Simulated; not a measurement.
## H-terminated Si(111) with 3 oxygen atoms in back bonds of a 2×2 cell: bands and core levels

Wanted: the XPS lines and the band structure of H-terminated Si(111) with 3 oxygen atoms in back bonds of a 2×2 cell.

Method: DFT, PBE, plane-wave PAW, scalar-relativistic; PAW set soft_1.

## 1. The structure

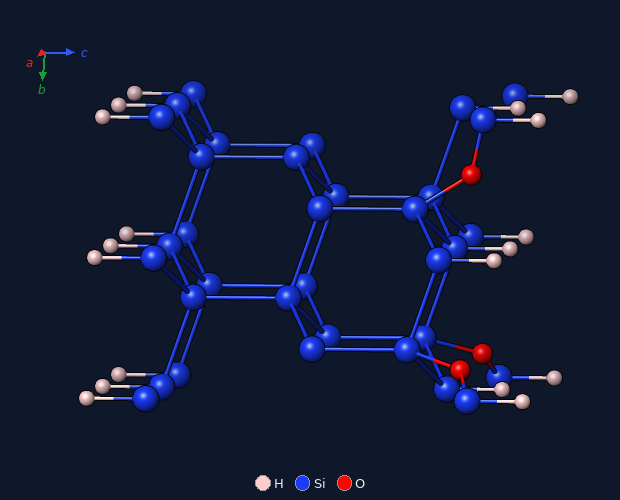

The cell as given, from the side, with the c axis across the page (hydrogen pink, silicon blue, oxygen red). Some periodic images of atoms are drawn too.

The cell holds 35 atoms: 8 H, 24 Si and 3 O. Its edges and angles: a = 7.679 Å, b = 7.679 Å, c = 24.784 Å, α = 90.0°, β = 90.0°, γ = 60.0°. It derives from Si. How the cell was made: terminated face; group: H; share of top atoms: 0.25; rest: H; oxygen in back bonds: 3; lower face: H. Regions: ad, 7 atoms (4 H and 3 O); L1, 4 atoms (4 Si); L2, 4 atoms (4 Si); L3, 4 atoms (4 Si); mid, 4 atoms (4 Si); rest, 12 atoms (8 Si and 4 H). Vacuum lies along c.

## 2. Relaxing the atoms

The cut or typed positions aren't at rest, and spectra shift with geometry, so the relaxation comes first. 12 atoms are held to stand for the bulk. A dipole correction cancels the field between unlike faces.

Input file input.yaml:

```yaml
crystal:
  lattice:
    - [7.6791796437, 0.0, 0.0]
    - [3.8395898218, 6.6503646517, 0.0]
    - [0.0, 0.0, 24.7837769138]
  atoms:
    - { symbol: H, position: [0.0, 0.0, 0.717557174] }
    - { symbol: H, position: [0.5, 0.0, 0.681243096] }
    - { symbol: H, position: [0.0, 0.5, 0.681243096] }
    - { symbol: H, position: [0.5, 0.5, 0.681243096] }
    - { symbol: Si, position: [0.0, 0.0, 0.662279078] }
    - { symbol: O, position: [0.897870705, 0.20425859, 0.65050216] }
    - { symbol: O, position: [0.897870705, 0.897870705, 0.65050216] }
    - { symbol: O, position: [0.20425859, 0.897870705, 0.65050216] }
    - { symbol: Si, position: [0.5, 0.0, 0.625965] }
    - { symbol: Si, position: [0.0, 0.5, 0.625965] }
    - { symbol: Si, position: [0.5, 0.5, 0.625965] }
    - { symbol: Si, position: [0.833333333, 0.333333333, 0.59434137] }
    - { symbol: Si, position: [0.333333333, 0.333333333, 0.59434137] }
    - { symbol: Si, position: [0.833333333, 0.833333333, 0.59434137] }
    - { symbol: Si, position: [0.333333333, 0.833333333, 0.59434137] }
    - { symbol: Si, position: [0.833333333, 0.333333333, 0.49947048] }
    - { symbol: Si, position: [0.333333333, 0.333333333, 0.49947048] }
    - { symbol: Si, position: [0.833333333, 0.833333333, 0.49947048] }
    - { symbol: Si, position: [0.333333333, 0.833333333, 0.49947048] }
    - { symbol: Si, position: [0.166666667, 0.166666667, 0.46784685] }
    - { symbol: Si, position: [0.666666667, 0.166666667, 0.46784685] }
    - { symbol: Si, position: [0.166666667, 0.666666667, 0.46784685] }
    - { symbol: Si, position: [0.666666667, 0.666666667, 0.46784685] }
    - { symbol: Si, position: [0.166666667, 0.166666667, 0.37297596] }
    - { symbol: Si, position: [0.666666667, 0.166666667, 0.37297596] }
    - { symbol: Si, position: [0.166666667, 0.666666667, 0.37297596] }
    - { symbol: Si, position: [0.666666667, 0.666666667, 0.37297596] }
    - { symbol: Si, position: [0.0, 0.0, 0.34135233] }
    - { symbol: Si, position: [0.5, 0.0, 0.34135233] }
    - { symbol: Si, position: [0.0, 0.5, 0.34135233] }
    - { symbol: Si, position: [0.5, 0.5, 0.34135233] }
    - { symbol: H, position: [0.0, 0.0, 0.282442826] }
    - { symbol: H, position: [0.5, 0.0, 0.282442826] }
    - { symbol: H, position: [0.0, 0.5, 0.282442826] }
    - { symbol: H, position: [0.5, 0.5, 0.282442826] }
kpoints:
  mp_grid: { grid: [3, 3, 1] }
scf:
  occupations: { method: fermi_dirac, width: 0.02 }
  n_extra_bands: 25
hamiltonian:
  xc: pbe
  pseudopotentials: { kind: paw, paw: { folder: soft_1 } }
output:
  forces: true
  write_potential: true
  volumetric_format: []
efield:
  axis: 3
  dipole_correction: true
relax:
  f_tol: 0.03
  max_steps: 70
  constraints: [{ sites: [23, 24, 25, 26, 27, 28, 29, 30, 31, 32, 33, 34] }]
```

Run with:

```console
> dft run input.yaml --threads 4 --pin off --max-ram 11264MiB --backend cpu --events-out ev --progress --plain --runs-dir out
```

Numbers of over 12 decimals in the logs are rounded to 6 here.

The log of the run:

```text
scf.n_extra_bands = 25 over 61 filled bands (N_el = 122.0): the run solves 86 bands
Engine: dft, x86_64-unknown-linux-gnu
Pseudopotentials: kind: paw
Pseudopotential: H, paw, valence charge 1, recommended cutoff 420 eV (normal), soft_1/H.paw
Pseudopotential: Si, paw, valence charge 4, recommended cutoff 420 eV (normal), soft_1/Si.paw
Pseudopotential: O, paw, valence charge 6, recommended cutoff 420 eV (normal), soft_1/O.paw
Functional definition: PBE
  parameter kappa = 0.804
  parameter beta = 0.066725
  exchange = pbe_x(kappa = kappa, mu = beta*pi^2/3)
  correlation = pbe_c(beta = beta)
Crystal: 35 atoms, lattice volume = 1265.691 Å³
Basis set: ecut = 420 eV, 24701 PW (Γ), exchange–correlation on 108×108×360 points (8 copies of the dense FFT grid, shifted against one another)
Bands: 86, of which v1, the nominal top of the filled ones, is band 61 counted from 1 (60 counted from 0)
Symmetry: 6 space group operations
Space group: P3m1 (ITA 156), of the structure as read, at distance tolerance 1.1e-4 Å
k-points: 3 of 9 (time reversal used)
Non-local potential: H, projectors of the file, l = 0: 2, l = 1: 1
Non-local potential: Si, projectors of the file, l = 0: 2, l = 1: 2, l = 2: 1
Non-local potential: O, projectors of the file, l = 0: 2, l = 1: 2, l = 2: 1
PAW form: soft (Blöchl's): semilocal exchange-correlation on the pseudo side does not see the compensation charge
PAW one-centre angular grid: H, 110 points (default); XC on 64 Gauss nodes
PAW one-centre angular grid: Si, 110 points (default); XC on 64 Gauss nodes
PAW one-centre angular grid: O, 110 points (default); XC on 64 Gauss nodes
Initial density: superposition of atomic densities (neutral atoms: chi_scale 0, normalization atom)
Initial wavefunctions: pseudopotential atomic-orbital guess
Functional: x = pbe(κ = 0.804, μ = 0.219515), c = pbe(β = 0.066725)
SCF iter   1: F=—  HF=-17095.607102 eV  |F-HF|=—  |Δ(HF+E_count)|=         —  Δρ=6.09e-2  dr2=4.40e1  ethr=3.10e-3  p=-0.000 e·Å  D=-5.29e-8 V/Å  ΔV_dip=0.00 eV  dr2_dipole=6.02e-1  V_vac-E_F(+/−)=6.58/6.58 eV  ⟨swp⟩=7.0  Hψ=1461  notcnv=0  defer=16
efield: sawtooth ramp at fractional position 0.9500 (placed from the atoms, in the widest stretch of the axis that holds none; the zero of the levels goes with the place), width 0.1000; the density the first Hamiltonian is built on has a dipole p = -0.000 e·Å; the dipole correction subtracts the counter field D = -5.29e-8 V/Å, which shifts the + side's vacuum level by +0.00 eV against the − side's; the planar-averaged density in the ramp window peaks in size at 2.9e-6 e/Å³
preconditioner: auto → Resta (q_TF=auto, 1.847 Å⁻¹)  ε∞=2.5  [insulator: Δε(μ)=1.093 eV  Ē_g=9.056 eV  σ=0.020 eV  W_gap=1.00  n_scr=134 (ndim 8)  ℏωp=11.2 eV  f_vac=0.491  D(μ)=0.00/eV (n_scr^D=0)  ε∞_Penn≈2.5  vacuum switching on, ρ_ref=5.9e-3 e/Å³]
SCF iter   2: F=—  HF=-17084.225138 eV  |F-HF|=—  |Δ(HF+E_count)|=    1.14e1  Δρ=2.52e-2  dr2=8.38e0  ethr=3.10e-3  p=-0.592 e·Å  D=-8.46e-2 V/Å  ΔV_dip=2.10 eV  dr2_dipole=7.76e-1  V_vac-E_F(+/−)=7.13/5.04 eV  ⟨swp⟩=4.0  Hψ=735  notcnv=0  defer=50
SCF iter   3: F=—  HF=-17082.881413 eV  |F-HF|=—  |Δ(HF+E_count)|=    1.34e0  Δρ=1.14e-2  dr2=3.98e0  ethr=3.10e-3  p=0.102 e·Å  D=1.45e-2 V/Å  ΔV_dip=-0.36 eV  dr2_dipole=1.13e0  V_vac-E_F(+/−)=5.13/5.49 eV  ⟨swp⟩=3.7  Hψ=544  notcnv=0  defer=47
SCF iter   4: F=—  HF=-17082.399217 eV  |F-HF|=—  |Δ(HF+E_count)|=   4.82e-1  Δρ=3.92e-3  dr2=1.68e0  ethr=3.10e-3  p=-0.573 e·Å  D=-8.20e-2 V/Å  ΔV_dip=2.03 eV  dr2_dipole=7.26e-1  V_vac-E_F(+/−)=5.82/3.79 eV  ⟨swp⟩=3.3  Hψ=348  notcnv=0  defer=50
SCF iter   5: F=—  HF=-17082.183147 eV  |F-HF|=—  |Δ(HF+E_count)|=   2.16e-1  Δρ=1.53e-3  dr2=5.76e-2  ethr=1.37e-3  p=-0.301 e·Å  D=-4.30e-2 V/Å  ΔV_dip=1.07 eV  dr2_dipole=1.03e-2  V_vac-E_F(+/−)=5.33/4.27 eV  ⟨swp⟩=3.7  Hψ=356  notcnv=0  defer=46
SCF iter   6: F=—  HF=-17082.191026 eV  |F-HF|=—  |Δ(HF+E_count)|=   7.88e-3  Δρ=6.26e-4  dr2=7.13e-3  ethr=4.72e-5  p=-0.265 e·Å  D=-3.80e-2 V/Å  ΔV_dip=0.94 eV  dr2_dipole=6.69e-5  V_vac-E_F(+/−)=5.13/4.19 eV  ⟨swp⟩=4.0  Hψ=429  notcnv=0  defer=46
SCF iter   7: F=—  HF=-17082.193434 eV  |F-HF|=—  |Δ(HF+E_count)|=   2.41e-3  Δρ=1.86e-4  dr2=5.15e-4  ethr=5.84e-6  p=-0.259 e·Å  D=-3.70e-2 V/Å  ΔV_dip=0.92 eV  dr2_dipole=2.29e-5  V_vac-E_F(+/−)=5.11/4.19 eV  ⟨swp⟩=2.3  Hψ=408  notcnv=0  defer=46
SCF iter   8: F=—  HF=-17082.193671 eV  |F-HF|=—  |Δ(HF+E_count)|=   2.37e-4  Δρ=5.52e-5  dr2=8.04e-5  ethr=4.22e-7  p=-0.263 e·Å  D=-3.76e-2 V/Å  ΔV_dip=0.93 eV  dr2_dipole=7.66e-6  V_vac-E_F(+/−)=5.11/4.18 eV  ⟨swp⟩=2.0  Hψ=385  notcnv=0  defer=46
SCF iter   9: F=-17082.193689 eV  HF=-17082.193688 eV  |F-HF|=6.76e-7  |Δ(HF+E_count)|=   1.69e-5  Δρ=1.41e-5  dr2=3.57e-6  ethr=1.84e-8  p=-0.261 e·Å  D=-3.74e-2 V/Å  ΔV_dip=0.93 eV  dr2_dipole=2.42e-8  V_vac-E_F(+/−)=5.11/4.18 eV  ⟨swp⟩=13.3  Hψ=2560  notcnv=0
SCF 1 converged in 9 iterations: F = -17082.193689 eV  dr2 = 3.57e-6
  greatest PAW one-centre occupation: 0.889 electrons in one spin orbital (limit 2), on the O atom at site 7 (counted from 0), in its partial waves of l = 0
relax step   1: F+E_penalty+E_count = -17082.19368862 eV  Δ(F+E_penalty+E_count) = +0.000e0 eV  max|allowed force component| = 1.309e1 eV/Å  Δτ_max = 0.0000 Å  (9 SCF iters, dr2 threshold 2.25e-5 eV, accepted)
Initial density: handed on by an earlier stage of this run
Initial wavefunctions: those handed on with the density
iter 1 solved again at ethr=9.12e-4 eV; its pass at ethr=3.10e-3 eV (dr2=1.11e0 eV) is discarded
SCF iter   1: F=—  HF=-17087.001489 eV  |F-HF|=—  |Δ(HF+E_count)|=         —  Δρ=1.02e-2  dr2=1.16e0  ethr=9.12e-4  p=-0.261 e·Å  D=-3.74e-2 V/Å  ΔV_dip=0.93 eV  dr2_dipole=4.85e-3  V_vac-E_F(+/−)=5.11/4.19 eV  ⟨swp⟩=1.0  Hψ=1171  notcnv=0  defer=41
efield: sawtooth ramp at fractional position 0.9500 (handed on by an earlier solve), width 0.1000; the density the first Hamiltonian is built on has a dipole p = -0.261 e·Å; the dipole correction subtracts the counter field D = -3.74e-2 V/Å, which shifts the + side's vacuum level by +0.93 eV against the − side's; the planar-averaged density in the ramp window peaks in size at 3.9e-6 e/Å³
preconditioner: auto → Resta (q_TF=auto, 1.847 Å⁻¹)  ε∞=2.9  [insulator: Δε(μ)=1.162 eV  Ē_g=8.090 eV  σ=0.020 eV  W_gap=1.00  n_scr=134 (ndim 8)  ℏωp=11.2 eV  f_vac=0.521  D(μ)=0.00/eV (n_scr^D=0)  ε∞_Penn≈2.9  vacuum switching on, ρ_ref=4.7e-3 e/Å³]
[...]
SCF iter   5: F=—  HF=-17088.407628 eV  |F-HF|=—  |Δ(HF+E_count)|=   3.04e-7  Δρ=3.31e-6  dr2=2.88e-7  ethr=2.25e-9  p=-0.071 e·Å  D=-1.02e-2 V/Å  ΔV_dip=0.25 eV  dr2_dipole=4.12e-8  V_vac-E_F(+/−)=4.47/4.22 eV  ⟨swp⟩=2.0  Hψ=387  notcnv=0  defer=54
SCF iter   6: F=—  HF=-17088.407628 eV  |F-HF|=—  |Δ(HF+E_count)|=   2.67e-8  Δρ=1.64e-6  dr2=1.29e-7  ethr=8.20e-11  p=-0.071 e·Å  D=-1.02e-2 V/Å  ΔV_dip=0.25 eV  dr2_dipole=5.36e-8  V_vac-E_F(+/−)=4.47/4.22 eV  ⟨swp⟩=10.3  Hψ=1746  notcnv=0
SCF iter   7: F=-17088.407628 eV  HF=-17088.407628 eV  |F-HF|=4.35e-9  |Δ(HF+E_count)|=   9.44e-9  Δρ=6.28e-7  dr2=7.54e-9  ethr=8.20e-11  p=-0.071 e·Å  D=-1.02e-2 V/Å  ΔV_dip=0.25 eV  dr2_dipole=3.14e-10  V_vac-E_F(+/−)=4.47/4.22 eV  ⟨swp⟩=10.0  Hψ=1682  notcnv=0
SCF 8 converged in 7 iterations: F = -17088.407628 eV  dr2 = 7.54e-9
relax step   8: F+E_penalty+E_count = -17088.40762780 eV  Δ(F+E_penalty+E_count) = -1.335e-4 eV  max|allowed force component| = 8.614e-3 eV/Å  Δτ_max = 0.0082 Å  (7 SCF iters, accepted)
NSCF: frozen V_eff on 3 k-points
the band table was solved once a step of the walk had ended and its energy, with any forces and stress, was formed, with the checks that follow a solve (1830 applications of the Hamiltonian). They found nothing against the state; the energy, forces and stress were not computed again (output.eigenvalues in the input reference)
WARN: The output density's exchange-correlation potential varies sharply where the density is thin. Do not read a vacuum level from v_tot or v_xc, or from such a field of the output density. On a cell that repeats whose density bears no net charge and no dipole along the vacuum's axis use v_es (v_loc + v_h of the components); under efield.dipole_correction with no amplitude use v_es + v_field, which holds any externa [...]
SCF converged after 7 iterations
Free energy (F): -17088.407628 eV
Harris-Foulkes:  -17088.407628 eV  (|F-HF|=4.35e-9)
Internal energy: -17088.407628 eV  (E = F + TS)
E sigma→0 (E₀):  -17088.407628 eV
Fermi energy:    0.065603 eV
Dipole field:    D = -0.010175 V/Å  (p = -0.071174 e·Å, saw-weighted, corrected)
Work function:   Φ+ = 4.4738 eV   Φ− = 4.2217 eV
Levels:          The Fermi level and band energies are counted from a zero that moves with the ramp; work functions are not
--- Per-component energies (eV) ---
  E_band       = -744.128204
  E_kinetic    = 1610.898766
  E_local      = -37208.449765  (includes V_loc(G=0)·N_el)
  E_nonlocal   = 712.215114
  E_hartree    = 17916.874372
  E_xc         = -1642.946977
  E_vxc        = -1513.892201  (∫ρ·V_xc dr)
  E_paw        = -12774.841320  (= ΣΔE_a)
  E_vpaw       = -179.012082  (= ΣTr[D̂ρ^β])
  E_aug_tail   = -0.004653  (compensation charges beyond the density's cutoff)
  E_efield     = 0.000362  (sawtooth field / dipole correction)
  E_vefield    = 0.363418  (∫n·V_field dr)
  E_ewald      = 14297.846474
  E_smearing   = -0.000000  (= −TS)
  E_closure    = -0.000000  (closes the sum)
  Σ components = -17088.407628   (vs F -17088.407628, Δ=0.00e0)
--- Forces (eV/Å), atoms counted from 1 ---
  atom   1  H      0.00000000    -0.00000000     0.00609758
  atom   2  H     -0.00000000     0.00283857    -0.00123404
  atom   3  H      0.00245827    -0.00141928    -0.00123404
  atom   4  H     -0.00245827    -0.00141928    -0.00123404
  atom   5  Si    -0.00000000    -0.00000000    -0.00089986
  atom   6  O      0.00000000    -0.00430386    -0.00861377
  atom   7  O      0.00372726     0.00215193    -0.00861377
  atom   8  O     -0.00372726     0.00215193    -0.00861377
  atom   9  Si    -0.00000000     0.00293416     0.00763116
  atom  10  Si     0.00254106    -0.00146708     0.00763116
  atom  11  Si    -0.00254106    -0.00146708     0.00763116
  atom  12  Si    -0.00000000     0.00591328     0.00226236
  atom  13  Si     0.00000000     0.00000000     0.00256585
  atom  14  Si    -0.00512105    -0.00295664     0.00226236
  atom  15  Si     0.00512105    -0.00295664     0.00226236
  atom  16  Si    -0.00000000     0.00064659     0.00146643
  atom  17  Si    -0.00000000    -0.00000000     0.00369632
  atom  18  Si    -0.00055997    -0.00032330     0.00146643
  atom  19  Si     0.00055997    -0.00032330     0.00146643
  atom  20  Si     0.00340056     0.00196331    -0.00265893
  atom  21  Si    -0.00340056     0.00196331    -0.00265893
  atom  22  Si     0.00000000    -0.00392662    -0.00265893
  atom  23  Si     0.00000000     0.00000000     0.00020714
  atom  24  Si    -0.10904881    -0.06295936    -0.29777747
  atom  25  Si     0.10904881    -0.06295936    -0.29777747
  atom  26  Si    -0.00000000     0.12591872    -0.29777747
  atom  27  Si     0.00000000    -0.00000000     0.53538460
  atom  28  Si     0.00000000     0.00000000     0.72588883
  atom  29  Si    -0.00000000     0.08852440     0.90640008
  atom  30  Si     0.07666438    -0.04426220     0.90640008
  atom  31  Si    -0.07666438    -0.04426220     0.90640008
  atom  32  H     -0.00000000     0.00000000    -0.78467506
  atom  33  H      0.00000000    -0.04390136    -0.77022147
  atom  34  H     -0.03801969     0.02195068    -0.77022147
  atom  35  H      0.03801969     0.02195068    -0.77022147
  max |Σ_I F_I| component: 2.84e-5 eV/Å
--- Band table (eV) ---
  k-point 0: bands = [... 57 lower, -0.8447, -0.7839, -0.4844, -0.4844, 0.6020, 0.6854, 0.9153, 0.9153, ... 21 higher]
  k-point 1: bands = [... 57 lower, -1.2593, -1.1822, -1.0789, -0.7924, 0.8239, 1.0679, 1.3553, 1.7738, ... 21 higher]
  k-point 2: bands = [... 57 lower, -1.7453, -1.4786, -1.2984, -1.1462, 1.3456, 1.3996, 1.6954, 2.3162, ... 21 higher]
--- Relaxed structure (8 steps of the walk, 8 accepted, 0 SCFs on fresh bases) ---
  F+E_penalty+E_count = -17088.40762780 eV   max|allowed force component| = 8.614e-3 eV/Å
  atoms:
    - { symbol: H, position: [5.9861601218321104e-18, 0, 0.742617] }
    - { symbol: H, position: [0.488900, 0.022201, 0.682460] }
    - { symbol: H, position: [0.022201, 0.488900, 0.682460] }
    - { symbol: H, position: [0.488900, 0.488900, 0.682460] }
    - { symbol: Si, position: [4.9863513788533455e-18, 0, 0.683153] }
    - { symbol: O, position: [0.888455, 0.223091, 0.658014] }
    - { symbol: O, position: [0.888455, 0.888455, 0.658014] }
    - { symbol: O, position: [0.223091, 0.888455, 0.658014] }
    - { symbol: Si, position: [0.494384, 0.011233, 0.622064] }
    - { symbol: Si, position: [0.011233, 0.494384, 0.622064] }
    - { symbol: Si, position: [0.494384, 0.494384, 0.622064] }
    - { symbol: Si, position: [0.825102, 0.349796, 0.599412] }
    - { symbol: Si, position: [0.333333, 0.333333, 0.587614] }
    - { symbol: Si, position: [0.825102, 0.825102, 0.599412] }
    - { symbol: Si, position: [0.349796, 0.825102, 0.599412] }
    - { symbol: Si, position: [0.838482, 0.323036, 0.502463] }
    - { symbol: Si, position: [0.333333, 0.333333, 0.494833] }
    - { symbol: Si, position: [0.838482, 0.838482, 0.502463] }
    - { symbol: Si, position: [0.323036, 0.838482, 0.502463] }
    - { symbol: Si, position: [0.165388, 0.165388, 0.467061] }
    - { symbol: Si, position: [0.669224, 0.165388, 0.467061] }
    - { symbol: Si, position: [0.165388, 0.669224, 0.467061] }
    - { symbol: Si, position: [0.666667, 0.666667, 0.472634] }
    - { symbol: Si, position: [0.166667, 0.166667, 0.372976] }
    - { symbol: Si, position: [0.666667, 0.166667, 0.372976] }
    - { symbol: Si, position: [0.166667, 0.666667, 0.372976] }
    - { symbol: Si, position: [0.666667, 0.666667, 0.372976] }
    - { symbol: Si, position: [0.0, 0.0, 0.341352] }
    - { symbol: Si, position: [0.500000, 0.0, 0.341352] }
    - { symbol: Si, position: [-2.7755575615628914e-17, 0.500000, 0.341352] }
    - { symbol: Si, position: [0.500000, 0.500000, 0.341352] }
    - { symbol: H, position: [0.0, 0.0, 0.282442826] }
    - { symbol: H, position: [0.500000, 0.0, 0.282442826] }
    - { symbol: H, position: [-2.7755575615628914e-17, 0.500000, 0.282442826] }
    - { symbol: H, position: [0.500000, 0.500000, 0.282442826] }
```

The job ended after 3 min (4 threads of Intel Xeon at 2.50GHz (Skylake/Cascade Lake), shared host; peak memory 1.9 GiB).

(Part 1 of 3 ends here.)

[Logs are printed without paths, hosts, clocks, repeated set-up lines and the standing remarks that a program may print on its own settings, such as how far it seeks lower states.]

[Hosts, paths, dates, database ids (printed as entryN), source tags and the programs' standing remarks are cut or masked in the printed files.]

[Maps of the electrostatic potential energy from the program leave out the sawtooth potential of an applied field or a dipole correction, so their vacuum need not be flat; work functions include it.]
